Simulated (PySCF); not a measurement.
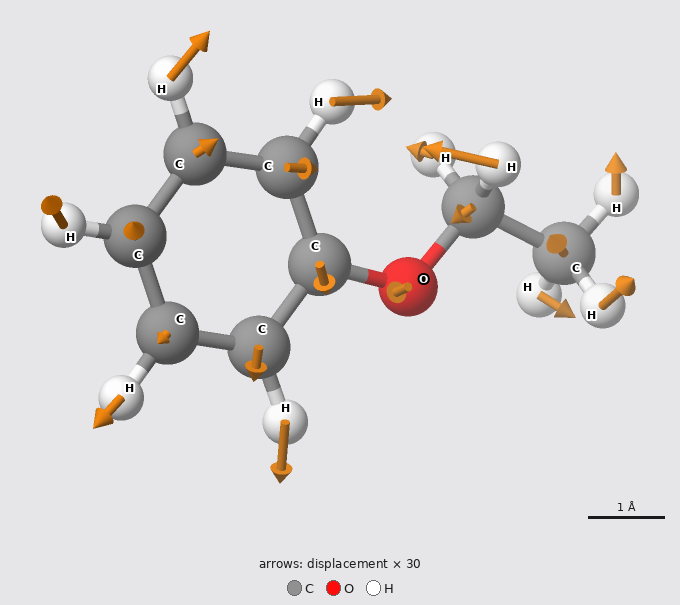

A relaxation of C₈H₁₀O. The starting structure is drawn; orange arrows show the displacements, magnified 30 times. The two geometries are superimposed by the best rigid fit.

A ball-and-stick model, seen at a tilt.

The start comes from GFN2-xTB.

The calculation used PySCF, PBE0-D3(BJ)/def2-SVP geometry optimisation, gas phase. 

Q: Atoms of which element are displaced furthest, and by how much?

A: Hydrogen: up to 0.035 Å, against 0.021 Å for carbon.

Q: What happened in the run?

A: The largest moves after the best rigid fit, 0.035 Å, are those of H atoms. Largest moves by element: H 0.035 Å, C 0.021 Å, O 0.019 Å. Some distances before and after: C–H 1.086 → 1.100 Å, C–C 1.521 → 1.508 Å, C–O 1.361 → 1.349 Å, C–C 1.382 → 1.391 Å. Over 4 geometry steps the energy falls by 1.09 kcal/mol. Largest force component: 0.81 eV/Å at the start, 0.0075 eV/Å at the end. The forces were under the threshold at step 2 (counted from 0), but the run went on from there. The run took of the order of 70 core-seconds on a shared host.
